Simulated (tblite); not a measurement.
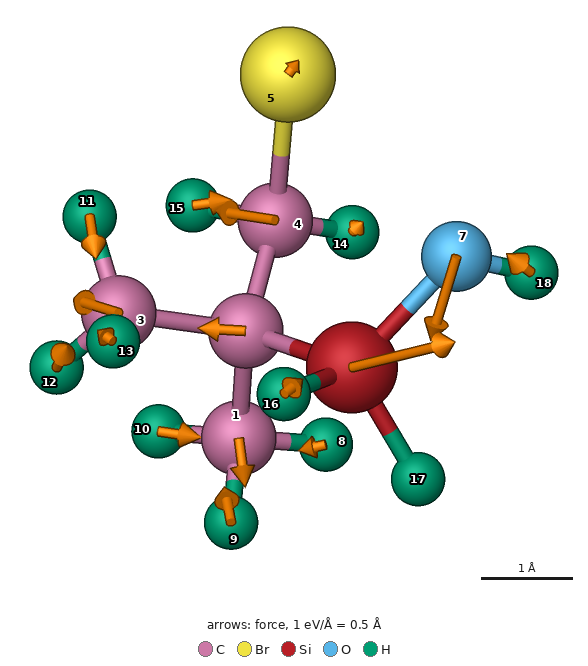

Starting geometry of C4H11BrOSi with the computed forces as orange arrows. The picture is a ball-and-stick view, seen at a tilt.

All numbers below come from GFN2-xTB geometry optimisation, gas phase in tblite. 

**What follows when this structure is relaxed?**

It isn't relaxed: the largest force vector, on the Si atom, is 3.34 eV/Å. The final displacements follow the starting forces only in part (cosine between the two patterns 0.31). After 147 geometry steps the energy has fallen by 23.2 kcal/mol. The largest move after the best rigid fit is that of an H atom, 1.07 Å. Largest moves by element: H 1.07 Å, O 0.99 Å, C 0.17 Å, Br 0.14 Å, Si 0.11 Å. Near-neighbour distances that change, for instance: Br–Si 3.489 → 3.380 Å, C–Si 1.840 → 1.930 Å, O–Si 1.712 → 1.623 Å, H–Si 1.500 → 1.461 Å. Among the angles between lasting bonds that change: Si–O–H 110.3° → 121.6°, H–Si–H 105.6° → 114.6°, C–C–H 104.5° → 112.0°. Among other motions, groups turn about O–Si by about 165°, C–C by about 45°, C–Si by about 40°.

Run time: the GFN2-xTB geometry optimisation behind this (18 atoms in its input) took 0.95 s on one thread of Arm Neoverse V2, with a peak memory of 0.18 GiB. The host was shared with other jobs.
